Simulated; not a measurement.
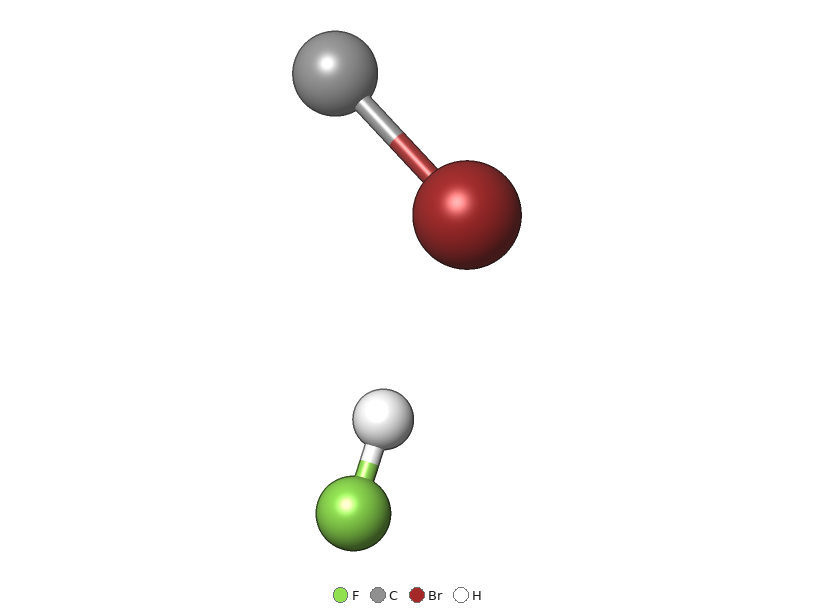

The picture comes from a calculation with the program.

A ball-and-stick model of a molecule.

Charge −1, singlet.

Q: Give the formula.

A: CHBrF⁻, 4 atoms: 1 carbon, 1 hydrogen, 1 bromine and 1 fluorine. Judged by distances it falls into 2 fragments: HF, CBr.

Q: Which point group does it belong to?

A: Cs.

Cost: the PBE0-D4/def2-TZVPD run behind this (4 atoms in its input) took 88 s on 2 threads of Arm Neoverse V2. The host was shared, so the time is rough. The program was a development build.
